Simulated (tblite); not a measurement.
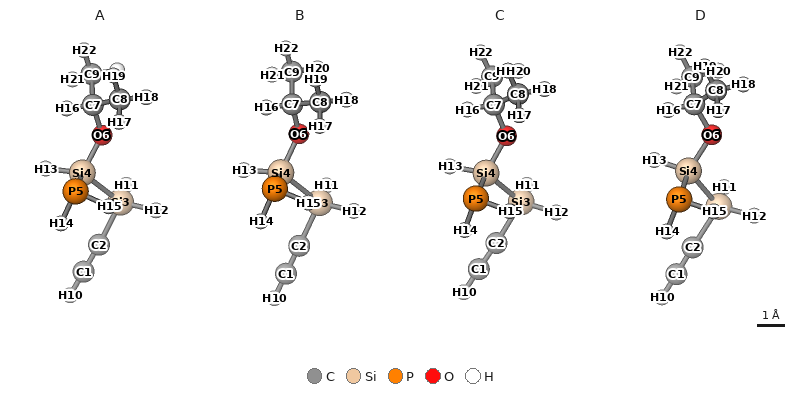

4 geometries from one relaxation of C5H13OPSi2, in shuffled order. Style: ball-and-stick. Shown from a free direction.

All numbers below come from tblite, GFN2-xTB geometry optimisation, gas phase. 

> Put them in the order of the run, from the start to the converged end.

D, C, A, B. They are steps 0, 32, 59, 112, at +7.29 kcal/mol, +1.12 kcal/mol, +0.36 kcal/mol relative to the last. The atom that moves furthest after the best rigid fit is H17 (0.73 Å). By element the largest moves are H 0.73 Å, O 0.67 Å, C 0.52 Å, P 0.49 Å, Si 0.30 Å. Near-neighbour distances that change, for instance: Si4–O6 1.676 → 1.623 Å, P5–H14 1.423 → 1.381 Å, Si4–P5 2.222 → 2.258 Å, Si3–Si4 2.338 → 2.313 Å. Among the angles between lasting bonds that change: Si3–Si4–O6 111.0° → 99.0°, Si3–Si4–P5 110.9° → 120.0°, Si4–O6–C7 119.9° → 128.5°. Among other motions, groups turn about Si4–O6 by about 35°, O6–C7 by about 35°. After 112 geometry steps the energy has fallen by 7.29 kcal/mol. The run took 5.1 s on 1 thread of Intel(R) Xeon(R) Processor @ 2.50GHz, with other jobs on the host.
